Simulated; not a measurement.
**BrGaH5N: density, localisation and related maps**

Input

```
crystal:
  periodic: [false, false, false]
  atoms:
    - { symbol: Ga, position_ang: [-0.059357, 0.470334, -0.534973] }
    - { symbol: "N", position_ang: [-0.027258, 0.096636, 2.552039] }
    - { symbol: H, position_ang: [-0.807688, -0.29936, 3.066228] }
    - { symbol: H, position_ang: [0.82694, -0.113588, 3.058321] }
    - { symbol: H, position_ang: [1.412242, 0.072497, -0.859339] }
    - { symbol: H, position_ang: [-1.415893, -0.239422, -0.821624] }
    - { symbol: Br, position_ang: [-0.294607, 2.718834, 0.284623] }
    - { symbol: H, position_ang: [-0.143879, 1.12587, 2.527927] }
basis:
  gaussian: { orbitals: def2-mTZVP }
hamiltonian:
  xc: b3lyp
  dispersion: d4
relax:
  f_tol: 0.03
  max_steps: 50
output:
  orbitals: {}
```

Run with:

```sh
dft run input.yaml --threads 2 --pin off --max-ram 3072MiB --backend cpu --events-out ev --progress --plain --runs-dir out
```

The fields are those of the run's last geometry, not of the input's.

Theory: RKS B3LYP-D4/def2-mTZVP.

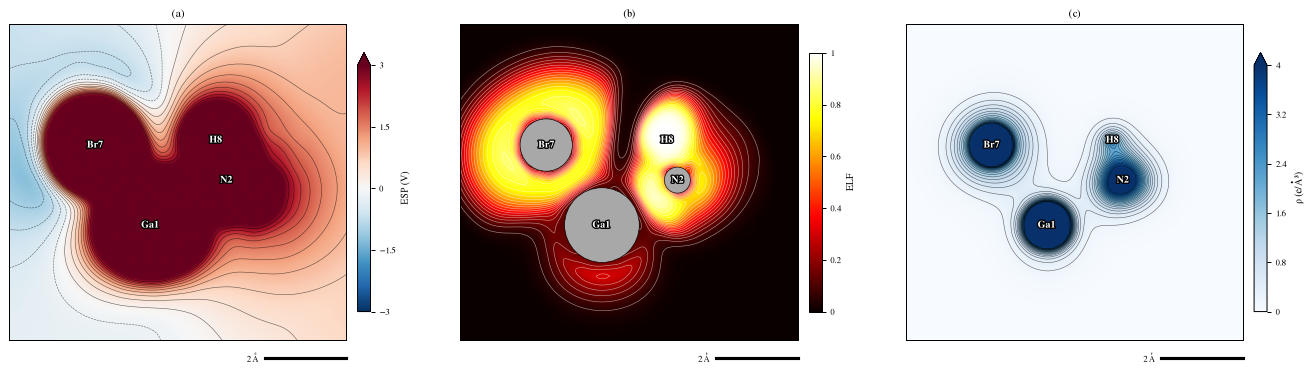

Figure 1. (a) electrostatic potential; (b) ELF; (c) electron density on the plane of atoms N2, Ga1 and Br7. Grey discs cover the atomic cores in the ELF map.

What does the map show?

- Atoms in the plane: Ga, N, Br and H.
- Ga–N (2.16 Å): the density is about 0.44 e/Å³ at the midpoint; the ELF peaks at about 0.95 in the valence shell of N, 0.7 Å from its nucleus, and is about 0.30 at the midpoint.
- Ga–Br (2.39 Å): ρ is about 0.52 e/Å³ halfway, with its minimum of 0.47 e/Å³ about 1.0 Å from Ga; the ELF peaks at about 0.80 in the valence shell of Br, 1.0 Å from its nucleus, and is about 0.65 at the midpoint.
- N–H (1.02 Å): ρ is about 2.9 e/Å³ halfway; the ELF climbs to about 1 towards the hydrogen, as it does in any bond to H (a covalent bond by its length).
- The ELF also peaks beside Br7, away from the bonds: lone-pair regions.
- In this plane, outside the dense part of the molecule, the potential is most negative (−1.2 V) near Br7.

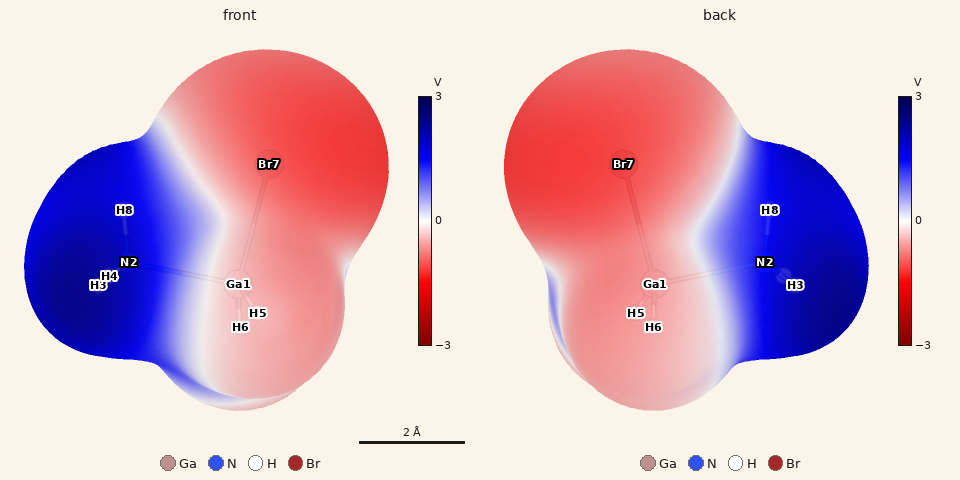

Figure 2. The electrostatic potential painted on the density surface at 0.001 e/bohr³, seen from the front and from behind; red is negative and blue positive.

Describe the electrostatic potential map.

The most negative region (about −1.2 V, or −28 kcal/mol for a unit charge) lies over Br7, the most positive (about +2.4 V, or +55 kcal/mol for a unit charge) over H3 and H4.

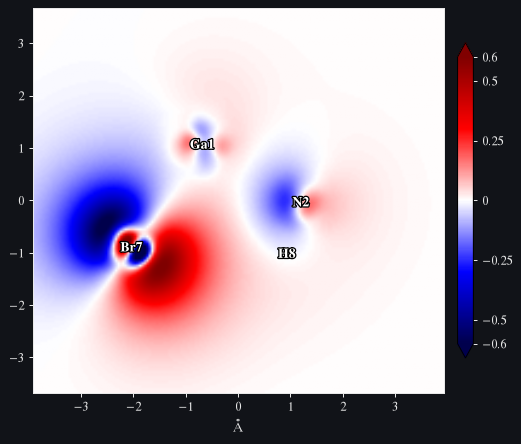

Figure 3. The HOMO−1 on the plane of atoms Ga1, N2 and H8 (values in Å⁻³ᐟ²; the overall sign is arbitrary).

Describe this orbital and give its energy.

It lies mainly on Br7 (about 90 %); largely a lone pair of Br7. Its energy is −7.27 eV.

Time and hardware: the B3LYP-D4/def2-mTZVP relaxation behind this (8 atoms in its input) needed 30 s of wall time on 2 threads of Arm Neoverse V1, with a peak memory of 0.25 GiB. The host was shared, so the time is rough. The program was a development build.
